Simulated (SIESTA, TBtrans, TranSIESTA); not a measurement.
**Green-function transport: 1 layer of CaO(001) between Pb(100) leads, first of a series**

Aim: the trend of the conductance over a series that starts from 1 layer of CaO(001) between Pb(100) leads. The current runs along the third cell vector; the first and last atoms are layers of the leads.

Program: SIESTA 5.4.2, TranSIESTA 5.4.2 and TBtrans 5.4.2. Level of theory: PBE, numerical atomic orbitals (DZP), PseudoDojo norm-conserving files converted to PSML; Green functions with half-infinite leads, in the first sound run; inputs show where later runs differ. Results are calculated unless marked as measured.

### 1. Set-up

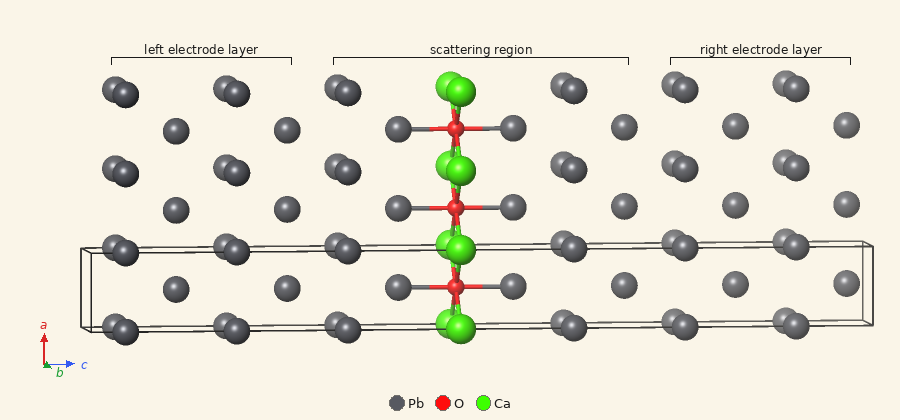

Start, viewed from the side, with the c axis across the page; lead dark grey, oxygen red, calcium green. 3×1×1 cells are drawn. Some periodic images of atoms are drawn too.

The cell holds 15 atoms: 13 Pb, 1 O and 1 Ca. Cell: a = 3.557 Å, b = 3.557 Å, c = 35.380 Å, α = 90.0°, β = 90.0°, γ = 90.0°. Regions: left electrode layer, 4 atoms (4 Pb); scattering region, 7 atoms (5 Pb, 1 O and 1 Ca); right electrode layer, 4 atoms (4 Pb). The structure's axis is c.

As a file:

```xyz
15
Lattice="3.5567 0.0000 0.0000 0.0000 3.5567 0.0000 0.0000 0.0000 35.3800" Properties=species:S:1:pos:R:3 pbc="T T T"
Pb    0.0000    0.0000    1.2575
Pb    1.7784    1.7784    3.7725
Pb    0.0000    0.0000    6.2875
Pb    1.7784    1.7784    8.8025
Pb    0.0000    0.0000   11.3175
Pb    1.7784    1.7784   13.8325
O     1.7784    1.7784   16.4325
Ca    0.0000    0.0000   16.4325
Pb    1.7784    1.7784   19.0325
Pb    0.0000    0.0000   21.5475
Pb    1.7784    1.7784   24.0625
Pb    0.0000    0.0000   26.5775
Pb    1.7784    1.7784   29.0925
Pb    0.0000    0.0000   31.6075
Pb    1.7784    1.7784   34.1225
```

### 2. Bulk run of the lead

The half-infinite leads enter through self-energies, which come from the Hamiltonian of one bulk principal layer. This run also gives the lead's Fermi level, to which the junction is matched.

The input, ELEC.fdf:

```
SystemLabel ELEC
NumberOfAtoms 4
NumberOfSpecies 3
%block ChemicalSpeciesLabel
  1 82 Pb
  2 8 O
  3 20 Ca
%endblock ChemicalSpeciesLabel
LatticeConstant 1.0 Ang
%block LatticeVectors
  3.556747 0.000000 0.000000
  0.000000 3.556747 0.000000
  0.000000 0.000000 10.060000
%endblock LatticeVectors
AtomicCoordinatesFormat Ang
%block AtomicCoordinatesAndAtomicSpecies
  0.000000 0.000000 1.257500 1
  1.778374 1.778374 3.772500 1
  0.000000 0.000000 6.287500 1
  1.778374 1.778374 8.802500 1
%endblock AtomicCoordinatesAndAtomicSpecies
XC.Functional GGA
XC.Authors PBE
PAO.BasisSize DZP
PAO.EnergyShift 0.01 Ry
PAO.SplitNorm 0.15
Mesh.Cutoff 300 Ry
ElectronicTemperature 300 K
Spin non-polarized
MaxSCFIterations 200
SCF.MustConverge true
SCF.DM.Tolerance 0.0001
SCF.H.Tolerance 0.001 eV
SCF.Mixer.Method Pulay
SCF.Mixer.Weight 0.05
SCF.Mixer.History 10
WriteMullikenPop 1
%block kgrid.MonkhorstPack
  8 0 0 0.0
  0 8 0 0.0
  0 0 10 0.0
%endblock kgrid.MonkhorstPack
Diag.ParallelOverK true
TS.HS.Save true
TS.DE.Save true
```

On the command line:

```bash
$ OMP_NUM_THREADS=1 mpirun -n 4 siesta ELEC.fdf > s0.lead.out
```

The log of the run:

```text
[set-up: chosen lines alone; mixer, timer, moment and ruler lines and repeats of a warning are left out throughout]
                           *  WELCOME TO SIESTA  *
reinit: Reading from file ELEC.fdf
reinit: System Label: ELEC
Semicore shell(s) with 10 electrons included in the valence for Pb
Semicore shell(s) with  8 electrons included in the valence for Ca
%block PAO.Basis                 # Define Basis set
# WARNING: This information might be incomplete!
Pb                    4                    # Species label, number of l-shells
 n=6   0   2                         # n, l, Nzeta
   5.458      3.944
   1.000      1.000
 n=6   1   2                         # n, l, Nzeta
   7.641      5.652
   1.000      1.000
 n=5   2   1                         # n, l, Nzeta
   3.677
   1.000
 n=6   2   1                         # n, l, Nzeta
   7.641
   1.000
O                     2                    # Species label, number of l-shells
 n=2   0   2                         # n, l, Nzeta
   3.532      2.299
   1.000      1.000
 n=2   1   2 P   1                   # n, l, Nzeta, Polarization, NzetaPol
   4.300      2.782
   1.000      1.000
Ca                    4                    # Species label, number of l-shells
 n=3   0   1                         # n, l, Nzeta
   3.189
   1.000
 n=4   0   2                         # n, l, Nzeta
   8.412      6.393
   1.000      1.000
 n=3   1   1                         # n, l, Nzeta
   3.626
   1.000
 n=4   1   1                         # n, l, Nzeta
   8.412
   1.000
%endblock PAO.Basis
siesta: System type = bulk
initatomlists: Number of atoms, orbitals, and projectors:      4    72    72
redata: Spin configuration                          = none
redata: Mesh Cutoff                                 =   300.0000 Ry
redata: Max. number of SCF Iter                     =      200
Total number of electrons:    56.000000
siesta: k-grid: Number of k-points = 360
Attempting to read DM from file... Failed...
InitMesh: MESH = 40 x 40 x 108 = 172800
InitMesh: Mesh cutoff (required, used) =   300.000   318.532 Ry
[...]
iscf     Eharris(eV)        E_KS(eV)     FreeEng(eV)     dDmax    Ef(eV) dHmax(eV)
   scf:    1    -7660.692937    -7656.944729    -7656.948801  0.574981 -2.969686  2.759214
   scf:    2    -7657.121519    -7657.033623    -7657.037708  0.013343 -2.988014  2.562302
   scf:    3    -7657.958338    -7657.568698    -7657.572472  0.144476 -3.221238  0.053302
   scf:    4    -7657.563516    -7657.566595    -7657.570358  0.010205 -3.243368  0.166810
   scf:    5    -7657.570561    -7657.568864    -7657.572638  0.008145 -3.232526  0.006150
   scf:    6    -7657.568868    -7657.568866    -7657.572641  0.000315 -3.232075  0.000240
   scf:    7    -7657.568867    -7657.568866    -7657.572641  0.000013 -3.232136  0.000030
SCF Convergence by DM+H criterion
max |DM_out - DM_in|         :     0.0000133524
max |H_out - H_in|      (eV) :     0.0000295195
SCF cycle converged after 7 iterations
[...]
siesta: E_KS(eV) =            -7657.5689
[...]
Max    0.000000    constrained
[...]
siesta: Final energy (eV):
siesta:  Band Struct. =    -949.019985
siesta:       Kinetic =    3733.986222
siesta:       Hartree =    1406.413616
siesta:         Edftu =       0.000000
siesta:       Eso     =       0.000000
siesta:    Ext. field =       0.000000
siesta:         Exch. =   -2032.888220
siesta:         Corr. =    -139.002100
siesta:     Bulk bias =       0.000000
siesta:   Exch.-corr. =   -2171.890320
siesta:  Ion-electron =   -6263.446690
siesta:       Ion-ion =   -4362.631695
siesta:       Ekinion =       0.000000
siesta: D3 dispersion =       0.000000
siesta:         Total =   -7657.568866
siesta:         Fermi =      -3.232136
[...]
WARNING: BASIS_ENTHALPY and BASIS_HARRIS_ENTHALPY files are deprecated. They will be removed in future releases.
[...]
Mulliken Atomic Populations:
Atom #   charge [q] valence [e]  Species
     1     0.000000   14.000000  Pb
     2    -0.000000   14.000000  Pb
     3     0.000000   14.000000  Pb
     4    -0.000000   14.000000  Pb
--------------------
 Total     0.000000
[...]
Job completed
Job completed
```

It took 11 s on 4 MPI ranks of Intel Xeon at 2.60GHz (Ice Lake), shared host; peak memory 0.81 GiB.

This step gave:

| Property | Result |
| --- | --- |
| free energy | -7657.5726 eV |
| Fermi energy | -3.232 eV |
| orbitals | 72 |
| largest coupling past the next principal layer | 0 eV |

SIESTA lists orbital radii in bohr. The longest on the lead's atoms, 7.64 bohr, is 4.04 Å, so two such orbitals overlap up to 8.09 Å; the nearest atoms of layers two apart are 12.82 Å apart. The projectors of the pseudopotentials let the Hamiltonian reach a little farther than the overlap.

A principal layer may touch only the next one. The stored Hamiltonian has no element past the next layer.

(Part 1 of 5 ends here.)

[Logs are printed without paths, hosts, clocks, repeated set-up lines and the standing remarks that a program may print on its own settings, such as how far it seeks lower states.]

[Hosts, paths, dates, database ids (printed as entryN), source tags and the programs' standing remarks are cut or masked in the printed files.]

[The hand estimate by Mott's formula is printed only where it lies within 25 % of the full integral.]
